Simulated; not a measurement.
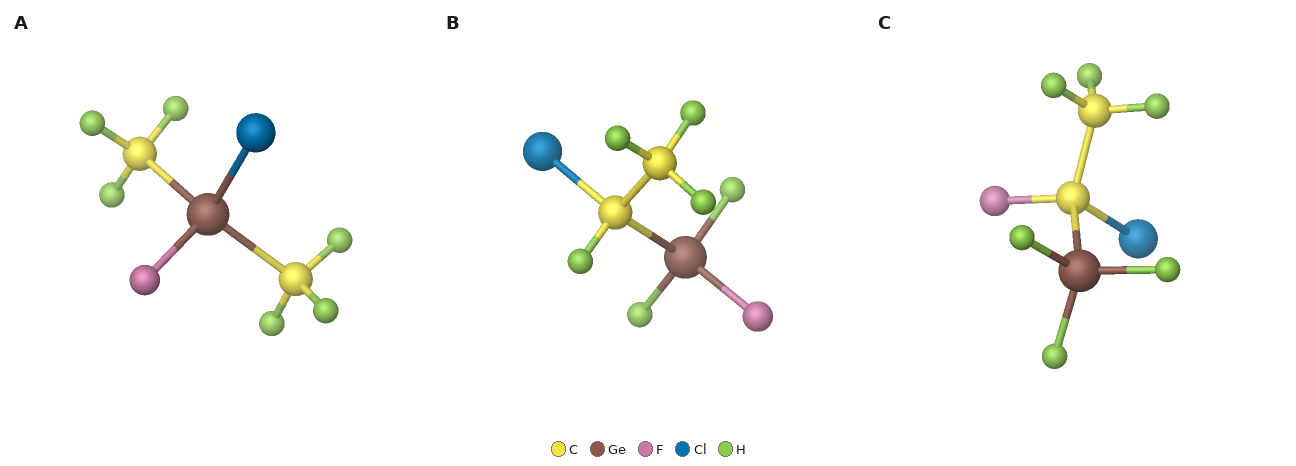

3 stationary structures of one formula. Geometries: PBE0-D4/def2-TZVP. Electronic energies: CCSD(T)/CBS (MP2 limit from def2-TZVPP and def2-QZVPP plus CCSD(T) − MP2), without zero-point energy. No frequency run is at hand to confirm each as a minimum. Each is one conformer, not always the lowest.

> Are they conformers, stereoisomers or constitutional isomers?

They are constitutional isomers of C2H6ClFGe: A `[CH3][Ge]([CH3])([F])[Cl]`, B `C[C@@H](Cl)[GeH2][F]`, C `C[C@@](F)(Cl)[GeH3]`.

> Which structure is the most stable?

A is lowest; B lies 202.9 kJ/mol above it, C lies 344.5 kJ/mol above it.
